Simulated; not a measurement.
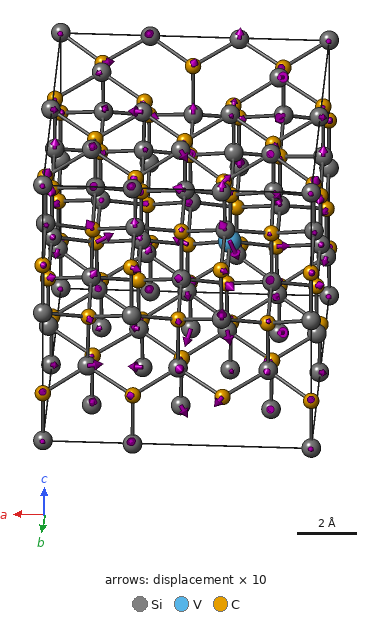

A relaxation of a defect cell of composition Si47VC48 (cell charge +1). The starting structure is drawn; purple arrows show the displacements, magnified 10 times.

A ball-and-stick model of the cell of the calculation, seen from a free direction.

The atoms of the start lie slightly off their symmetric places, so part of the fall in energy undoes that.

The calculation used DFT, PBEsol, PAW, plane waves. (plane-wave cutoff 420 eV; k-point mesh 1 × 1 × 1; mesh shifted by (0.25, 0.25, 0.25); collinear spin; atoms relaxed in a fixed cell; force threshold 0.03 eV/Å; at most 80 steps)

**What happened in the run?**

The V atom moves most: 0.086 Å roughly along [−1 0 −2]. By element the largest moves are V 0.086 Å, C 0.071 Å, Si 0.068 Å. The cell stays as it was. Among the contacts that change: C–V 1.820 → 1.924 Å, C–Si 1.811 → 1.892 Å, C–Si 1.964 → 1.885 Å, C–Si 1.821 → 1.880 Å. Among the angles between lasting bonds that change: Si–C–V 112.8° → 106.9°, C–V–C 112.3° → 108.0°, C–V–C 106.9° → 110.8°. The energy falls by 1.655 eV per cell of the calculation in 4 geometry steps. The largest force component goes from 2 to 0.018 eV/Å. The program noted that the starting moments weren't kept.

Limits of the set-up: the cell is charged, on a uniform background, and energies carry no finite-size correction.

Cost: the PBEsol relaxation behind this (96 atoms in its input) took 4.6 s of wall time on one NVIDIA GB200 GPU, with 8 threads of Arm Neoverse V2. Command: `dft run in.yaml --threads 8 --pin off --max-ram 118750MiB --runs-dir r --events-out ev --progress --plain --backend cuda --devices 0, --max-vram 170GiB`. The host was shared with other jobs. The program was a development build.
